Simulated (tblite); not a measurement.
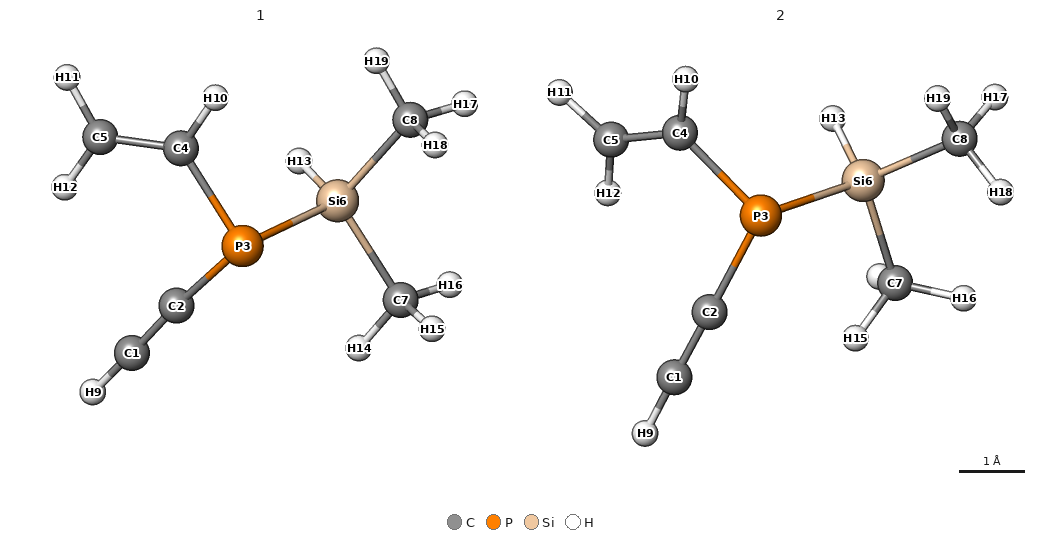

Two geometries of C6H11PSi, drawn at one scale. One is the start of a relaxation, the other its converged end. A ball-and-stick model, seen at a tilt.

Computed with GFN2-xTB geometry optimisation, gas phase in tblite. 

Q: Which of the two is the end point?

A: Structure 1 is the relaxed one. Over 221 geometry steps the energy falls by 74.6 kJ/mol. H15 moves most after the best rigid fit: 1.69 Å. Largest moves by element: H 1.69 Å, C 0.86 Å, P 0.48 Å, Si 0.34 Å. Near-neighbour distances that change, for instance: C2–P3 1.812 → 1.757 Å, Si6–C8 1.852 → 1.905 Å, P3–Si6 2.228 → 2.263 Å, Si6–C7 1.869 → 1.902 Å. Bond angles that change, for instance: C4–P3–Si6 111.9° → 98.1°, C2–P3–Si6 107.4° → 97.4°, P3–C4–H10 122.1° → 112.9°. Among other motions, groups turn about Si6–C7 by about 60°, P3–Si6 by about 35°, Si6–C8 by about 35°.

Time and hardware: the GFN2-xTB geometry optimisation behind this (19 atoms in its input) took 3.5 s of wall time on one thread of Arm Neoverse N1, with a peak memory of 0.18 GiB. The host was shared, so the time is rough.
